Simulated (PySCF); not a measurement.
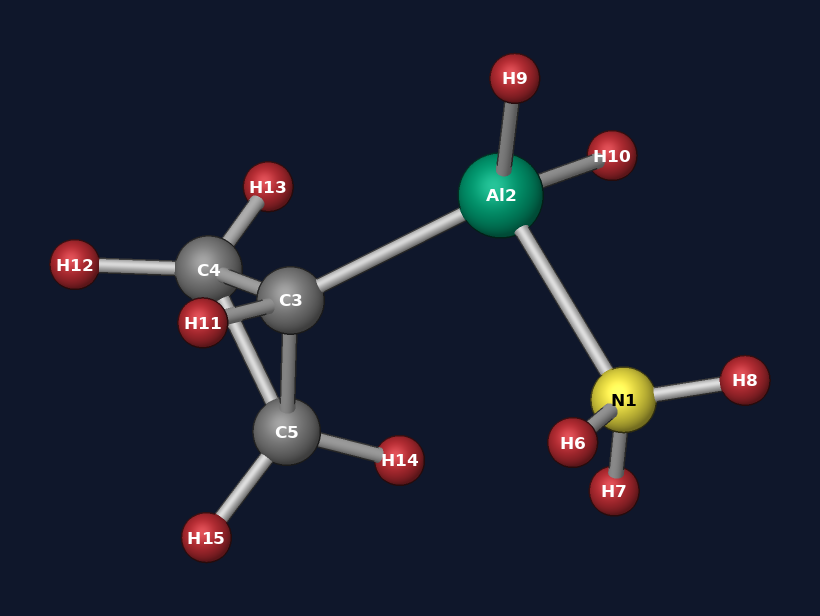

The questions are on Hirshfeld charges. The computed structure is the end point of a PBE0-D3(BJ)/def2-SVP optimisation. No frequency run is at hand to confirm it as a minimum. Properties computed with PBE0/STO-3G, gas phase (PySCF 2.14.0).

List the Hirshfeld charges.

```json
{"atom": "N1", "value (e)": "−0.09"}
{"atom": "Al2", "value (e)": "0.44"}
{"atom": "C3", "value (e)": "−0.19"}
{"atom": "C4", "value (e)": "−0.06"}
{"atom": "C5", "value (e)": "−0.07"}
{"atom": "H6", "value (e)": "0.13"}
{"atom": "H7", "value (e)": "0.13"}
{"atom": "H8", "value (e)": "0.13"}
{"atom": "H9", "value (e)": "−0.22"}
{"atom": "H10", "value (e)": "−0.23"}
{"atom": "H11", "value (e)": "−0.01"}
{"atom": "H12", "value (e)": "0.01"}
{"atom": "H13", "value (e)": "0.01"}
{"atom": "H14", "value (e)": "0.00"}
{"atom": "H15", "value (e)": "0.01"}
```

Run time: the PBE0/STO-3G NMR shielding run behind this (15 atoms in its input) needed 3.5 s of wall time on one thread of Arm Neoverse V1, with a peak memory of 0.38 GiB. The host was shared with other jobs.
